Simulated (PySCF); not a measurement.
# C₅H₉N: single-point calculation

The run: single-point calculation of C₅H₉N. Method and program: SCS-MP2/6-31G*, RHF (PySCF 2.14.0).

The geometry comes from this level: GFN2-xTB.

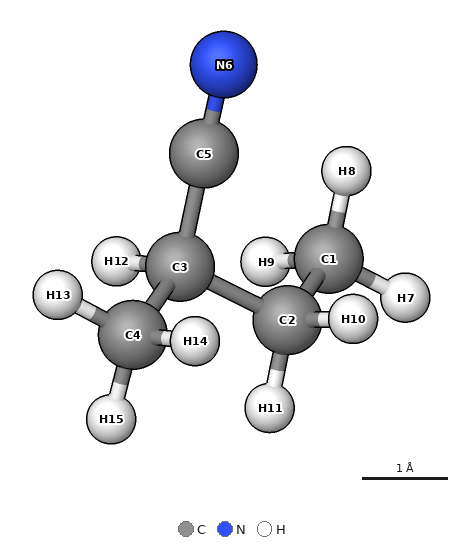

Fig. 1: The structure (ball-and-stick view, seen at a tilt; atoms are numbered from 1 in the order of the input). Bond lengths as drawn: C–C 1.45 to 1.54 Å, C–H 1.09 to 1.10 Å and C–N 1.14 Å.

### Input (calc.py)
```python
from pyscf import gto, mp

mol = gto.Mole()
mol.atom = [
    ('C', (-1.569130, -0.640150, 1.022740)),
    ('C', (-0.688400, -0.535880, -0.216470)),
    ('C', (0.640150, 0.178300, 0.079290)),
    ('C', (1.575380, 0.169000, -1.134070)),
    ('C', (0.379470, 1.545650, 0.467840)),
    ('N', (0.168650, 2.631570, 0.756530)),
    ('H', (-2.505740, -1.136480, 0.781030)),
    ('H', (-1.794440, 0.349440, 1.414610)),
    ('H', (-1.069460, -1.212560, 1.802180)),
    ('H', (-1.219860, 0.010120, -0.999540)),
    ('H', (-0.465980, -1.535870, -0.596200)),
    ('H', (1.134270, -0.318450, 0.924030)),
    ('H', (2.501600, 0.693290, -0.908640)),
    ('H', (1.100340, 0.657650, -1.982340)),
    ('H', (1.813170, -0.855630, -1.411000)),
]
mol.max_memory = 1860
mol.verbose = 3
mol.basis = '6-31g*'
mol.build()

mf = mol.RHF()
mf.conv_tol = 1e-10
mf.kernel()
if not mf.converged:
    mf = mf.newton().run(mf.mo_coeff, mf.mo_occ)

pt = mp.MP2(mf, frozen=6).run()
e_tot = mf.e_tot + 1.2 * pt.e_corr_os + pt.e_corr_ss / 3
print(f'total energy: {e_tot:.8f} hartree')
```

Hardware: 1 thread of Intel Xeon @ 2.70GHz, 189 GiB of memory available, shared host.

Launch command:
```bash
OMP_NUM_THREADS=1 python calc.py
```

### Output
```
converged SCF energy = -249.029855432962
E(RMP2) = -249.824598874196  E_corr = -0.794743441234308
E(SCS-RMP2) = -249.813047303588  E_corr = -0.783191870626628
total energy: -249.81304730 hartree
```

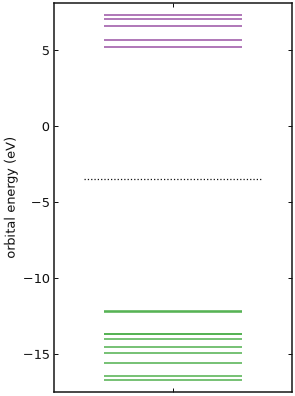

Fig. 2: Orbital energies near the frontier (SCF reference); the dotted line parts filled from empty levels, and levels within 0.02 eV of each other stand side by side. Highest filled −12.15 eV, lowest empty 5.21 eV, 17.36 eV apart.

### Results in brief

| quantity | value |
| --- | --- |
| outcome | converged |
| total energy | −249.813047 hartree |
| SCF energy | −249.029855 hartree |
| correlation energy | −0.783192 hartree |
| basis functions | 102 |
| HOMO of the SCF reference | −12.15 eV |
| LUMO of the SCF reference | 5.21 eV |
| wall time | 5.1 s |
| peak memory | 0.29 GiB |
